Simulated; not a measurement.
# Neighbours in BaHfO₃, shell by shell

BaHfO₃ in the cubic space group Pm3̄m, a = 4.121 Å. Cell and atoms were relaxed with LDA.

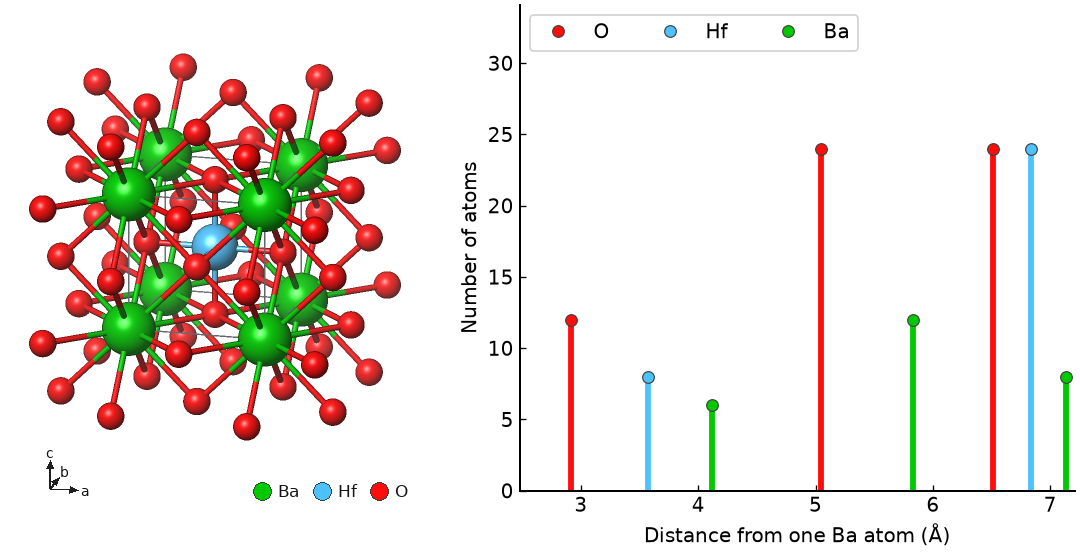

Counting outward from one Ba, the atoms come in shells: 12 O at 2.91 Å, 8 Hf at 3.57 Å, 6 Ba at 4.12 Å and 24 O at 5.05 Å. These are the distances at which a pair distribution function of the crystal peaks. The nearest other Ba atoms lie 4.12 Å away, 1.41 times as far as the first shell.

```
distance (Å)  element  atoms
       2.914        O     12
       3.569       Hf      8
       4.121       Ba      6
       5.048        O     24
       5.828       Ba     12
       6.516        O     24
       6.834       Hf     24
       7.138       Ba      8
```

Cost of the run (cell relaxation, LDA, BaHfO3, 5 atoms, k-mesh 6×6×6, cutoff 420 eV): 2.8 s of wall time on 4 threads of Intel Xeon Platinum 8488C (Sapphire Rapids), shared host.
